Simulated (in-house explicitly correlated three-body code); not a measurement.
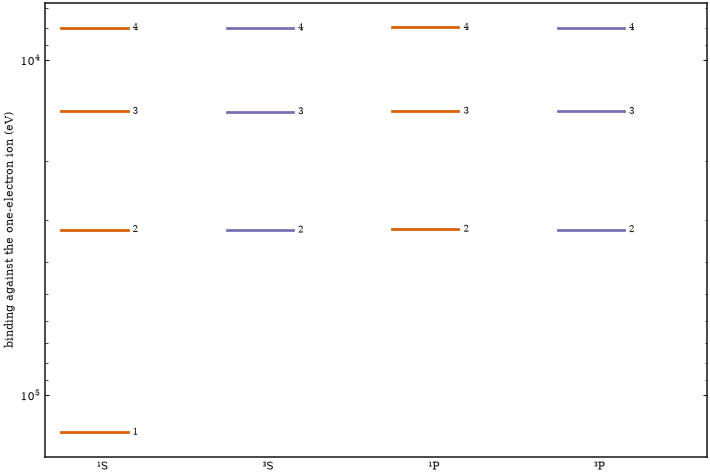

Two electrons around a point charge Z = 98 (Cf⁹⁶⁺). Computed variationally in 260 exponentially correlated functions with an in-house code, non-relativistic, converged to about 10⁻⁸ of the energy. The plot shows the bound S and P states that converged, by term and principal number n, on a logarithmic scale of binding.

How do singlets and triplets lie?

Answer. The ground state is bound by 129.0 keV. The n = 2 states drawn run, from the deepest, 2 ³S (32.17 keV), 2 ³P (32.07 keV), 2 ¹S (32.05 keV), 2 ¹P (31.98 keV). Exchange puts 2 ³S below 2 ¹S by 115.2 eV and 2 ³P below 2 ¹P by 88.8 eV. Quantum defects n − (Z − 1)/√(2 E(binding)): 2 ³S 0.005, 2 ³P 0.002, 2 ¹S 0.002, 2 ¹P −0.001.

Time and hardware: the run behind this took 72 s of wall time on one thread of Arm Neoverse N1. The host was shared, so the time is rough.
